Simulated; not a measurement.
Run report: C$_{3}$HF$_{3}$ (charge +1), single-point calculation

C$_{3}$HF$_{3}$, charge +1, multiplicity 2, computed with wB97X/cc-pVDZ, UKS.

The run did not end well. The geometry is that of the parent species in another charge or spin state. The geometry comes from this level: PBE0-D4/def2-TZVP.

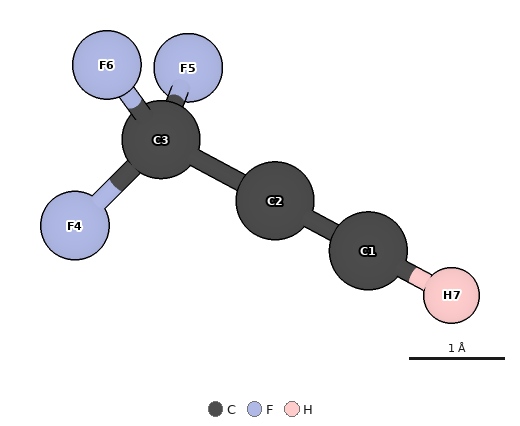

*The structure (ball-and-stick view, seen at a tilt; atoms are numbered from 1 in the order of the input).*

Bond lengths as drawn: C–C 1.20 to 1.46 Å, C–F 1.34 Å and C–H 1.07 Å.

### Outcome

| quantity | value |
| --- | --- |
| outcome | stopped at the time limit |
| hardware | 1 thread of Intel Xeon @ 2.50GHz (Skylake/Cascade Lake), 16 GiB of memory available, shared host |
| wall time | 2.3 min |
| peak memory | 0.41 GiB |

### What went wrong

The run was cut off by its time limit, so the output is incomplete.

### Input file
```yaml
crystal:
  periodic: [false, false, false]
  atoms:
    - {symbol: C, position_ang: [1.240120, -1.224310, 0.056870]}
    - {symbol: C, position_ang: [0.389860, -0.384860, 0.017830]}
    - {symbol: C, position_ang: [-0.649470, 0.641190, -0.029790]}
    - {symbol: F, position_ang: [-1.829820, 0.117340, -0.368360]}
    - {symbol: F, position_ang: [-0.353670, 1.586810, -0.924540]}
    - {symbol: F, position_ang: [-0.794980, 1.236310, 1.156350]}
    - {symbol: H, position_ang: [1.997970, -1.972480, 0.091640]}
basis:
  gaussian:
    orbitals: cc-pVDZ
total_charge: 1
magnetization:
  spin_polarized: true
  initial_magnetization: 1
hamiltonian:
  xc: {name: wB97X, parameters: {omega: 0.5/bohr}}
```

Launch command:
```bash
dft run molecule.yaml --threads 1 --pin off --max-ram 3480MiB --events-out events.jsonl --progress --plain --runs-dir runs
```

### The program's output
```
Functional definition: wB97X
  name "wB97X"
  parameter omega = 0.3/bohr
  parameter cx = 0.157706
  parameter cx1 = 0.726479
  parameter cx2 = 1.04760
  parameter cx3 = -5.70635
  parameter cx4 = 13.2794
  parameter css1 = -4.33879
  parameter css2 = 18.2308
  parameter css3 = -31.7430
  parameter css4 = 17.2901
  parameter cos1 = 2.37031
  parameter cos2 = -11.3995
  parameter cos3 = 6.58405
  parameter cos4 = -3.78132
  exchange = spin_sum(e_x_unif_sr(omega)*poly(b97_u_x, 1 - cx, cx1, cx2, cx3, cx4)) + cx*exact_x_sr(omega)
      + exact_x_lr(omega)
  correlation = spin_sum(e_c_pw_same_spin*poly(b97_u_same, 1, css1, css2, css3, css4))
      + integral(e_c_pw_opposite_spin*poly(b97_u_opposite, 1, cos1, cos2, cos3, cos4))
  with omega = 0.5/bohr from the input
824 factors; integrals over basis functions are off by at most 9.4e-4 eV
353 factors; integrals over basis functions are off by at most 3.0e-5 eV
mean field evaluation 1: about -11255.0371 eV, gradient 4.4e1 eV
mean field evaluation 2: about -11256.7605 eV, gradient 4.1e1 eV
mean field evaluation 4: about -11261.2977 eV, gradient 1.5e0 eV
mean field evaluation 8: about -11261.4922 eV, gradient 1.2e-1 eV
mean field evaluation 16: about -11261.4925 eV, gradient 1.7e-3 eV
mean field evaluation 32: about -11261.4925 eV, gradient 1.9e-5 eV
```
